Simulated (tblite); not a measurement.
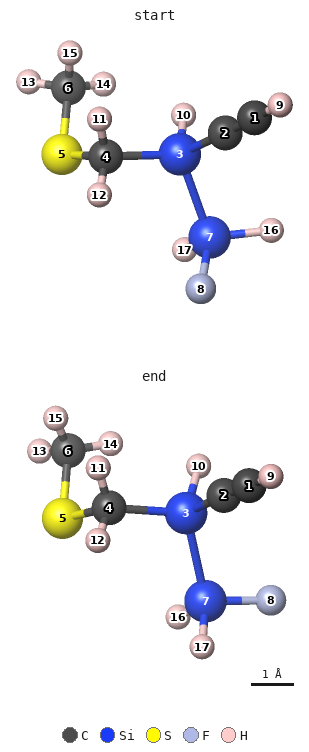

The structure of C$_{4}$H$_{9}$FSSi$_{2}$ before (top) and after (bottom) a relaxation, at one scale.

A ball-and-stick model, seen from a free direction.

Method: tblite, GFN2-xTB geometry optimisation, gas phase. 

Describe what moved and what it gained.

F8 moves most after the best rigid fit: 2.60 Å. Largest moves by element: F 2.60 Å, H 2.57 Å, C 0.34 Å, Si 0.16 Å, S 0.08 Å. Near-neighbour distances that change, for instance: Si3–Si7 2.234 → 2.310 Å, C6–H15 1.141 → 1.087 Å, Si3–C4 1.863 → 1.915 Å, Si7–F8 1.667 → 1.616 Å. Among the angles between lasting bonds that change: Si3–Si7–H16 105.1° → 116.7°, C4–S5–C6 110.1° → 100.1°, F8–Si7–H17 113.1° → 103.2°. Among other motions, groups turn about Si3–Si7 by about 135°. After 277 geometry steps the energy has fallen by 15.4 kcal/mol. The run took 4.1 s on 1 thread of Arm Neoverse N1 (shared host).
